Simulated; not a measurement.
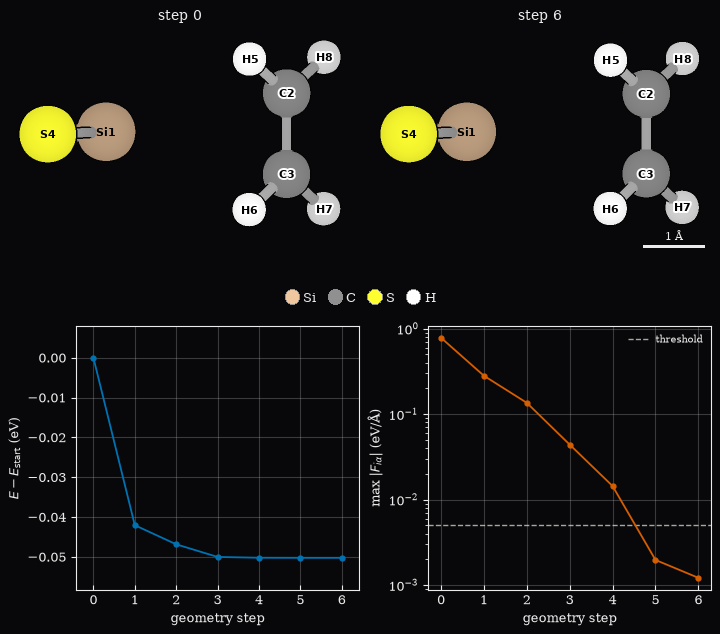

First and last geometry of a relaxation of C2H4SSi, with the history of the run. The picture is a ball-and-stick view, seen face on.



All numbers below come from RKS PBE0-D4/def2-TZVP.

Input
```yaml
crystal:
  periodic: [false, false, false]
  atoms:
    - {symbol: Si, position_ang: [-1.692454, 1.825995, -0.272144]}
    - {symbol: C, position_ang: [-0.025004, -1.058500, 0.008600]}
    - {symbol: C, position_ang: [0.744319, -0.230660, 0.738361]}
    - {symbol: S, position_ang: [-0.756826, 2.412285, -1.903414]}
    - {symbol: H, position_ang: [-0.042133, -1.005068, -1.092768]}
    - {symbol: H, position_ang: [1.380998, 0.532034, 0.260164]}
    - {symbol: H, position_ang: [0.771361, -0.281437, 1.839867]}
    - {symbol: H, position_ang: [-0.663165, -1.825241, 0.479209]}
basis:
  gaussian: {orbitals: def2-TZVP}
hamiltonian: {xc: pbe0, dispersion: d4}
relax: {f_tol: 0.005, max_steps: 200}
```

Run as
```bash
dft run in.yaml --threads 2 --pin off --events-out ev --progress --plain --max-ram 4352MiB
```

Read the history and describe the run.

It converged. The largest moves after the best rigid fit, 0.033 Å, are those of H7 and H8. Largest moves by element: H 0.033 Å, S 0.026 Å, Si 0.018 Å, C 0.011 Å. Near-neighbour distances that change, for instance: Si1–S4 1.970 → 1.937 Å, C2–C3 1.345 → 1.326 Å, C2–H5 1.103 → 1.085 Å. The energy falls by 0.050 eV in 6 geometry steps. Largest force component: 0.78 eV/Å at the start, 0.0012 eV/Å at the end. Cost: 26 s on 2 threads of Arm Neoverse V1, on a shared host.

Limits of the set-up: the start holds two separate molecules, 3.3 Å apart at their closest, whose relative position is a soft coordinate.
